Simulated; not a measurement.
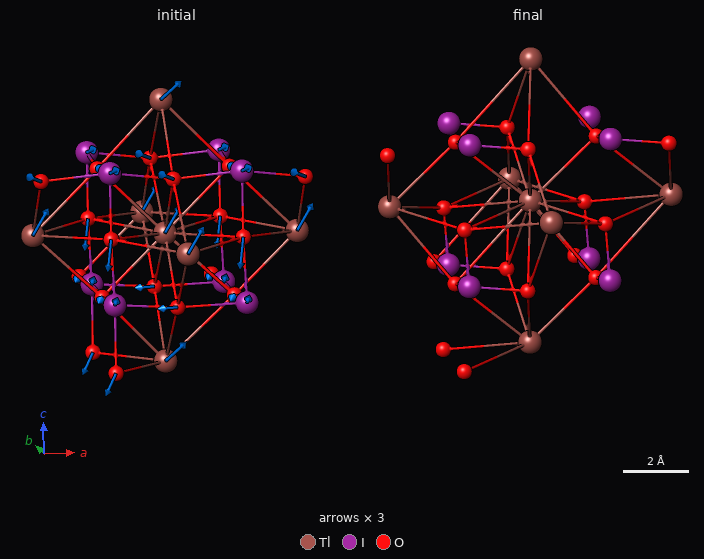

The structure of solid TlIO3 (built on the KZnF3-221 type type) before (left) and after (right) a relaxation, at one scale. The blue arrows give the displacements (the part carried along by the change of the cell is left out), 3 times their true length.

Style: ball-and-stick. Shown: the atoms within 5.0 Å of the atom that moves most (axes of the cell of the calculation), from a free direction.

Case: shaken.

These are results of an electronic-structure code, DFT, PBEsol, plane waves, PAW, not measurements. (plane-wave cutoff 420 eV; k-point mesh 4 × 4 × 2; occupations fermi dirac; smearing width 0.05 eV; no spin polarisation; cell and atoms relaxed; force threshold 0.01 eV/Å; at most 120 steps)

### Summarise the run.

The energy falls by 2.130 eV per cell of the calculation in 14 accepted moves (17 points after the start). Largest force component: 1.7 eV/Å at the start, 0.0012 eV/Å at the end. Pressure: 4.69 GPa at the start and 0.01 GPa at the end. At 3 points the geometry stayed and the basis and grid were re-selected for the new cell (energy shift of 0.184 eV per cell of the calculation at most each time). The largest move relative to the cell is that of a Tl atom, 0.40 Å along [2 2 1]. Largest moves by element: Tl 0.40 Å, O 0.36 Å, I 0.18 Å. The drawn cell changes as follows: a 4.173 → 4.462 Å (+6.9 %), b 4.228 → 4.463 Å (+5.5 %), c 8.240 → 8.924 Å (+8.3 %), α 88.4° → 88.6°, β 91.1° → 88.6°, γ 91.4° → 88.6°; the volume changes by +22.2 %. Among the contacts that change: O–Tl 2.812 → 3.546 Å, O–Tl 2.881 → 3.547 Å, O–Tl 2.921 → 3.548 Å, O–Tl 2.959 → 3.548 Å. Among the angles between lasting bonds that change: O–I–O 87.6° → 99.7°, O–I–O 92.7° → 99.7°, O–I–O 94.1° → 99.7°. The space group (tolerance 0.01 Å) goes from P1 (No. 1) to R3m (No. 160).

Time and hardware: the PBEsol relaxation behind this (10 atoms in its input) took 3.9 min (wall time) on 2 threads of Intel Xeon at 2.5 GHz (Skylake/Cascade Lake), with a peak memory of 0.53 GiB. The command was `dft run input.yaml --threads 2 --pin off --max-ram 2211MiB --backend cpu --events-out ev --progress --plain --runs-dir out`. The host was shared, so the time is rough. The program was a development build.
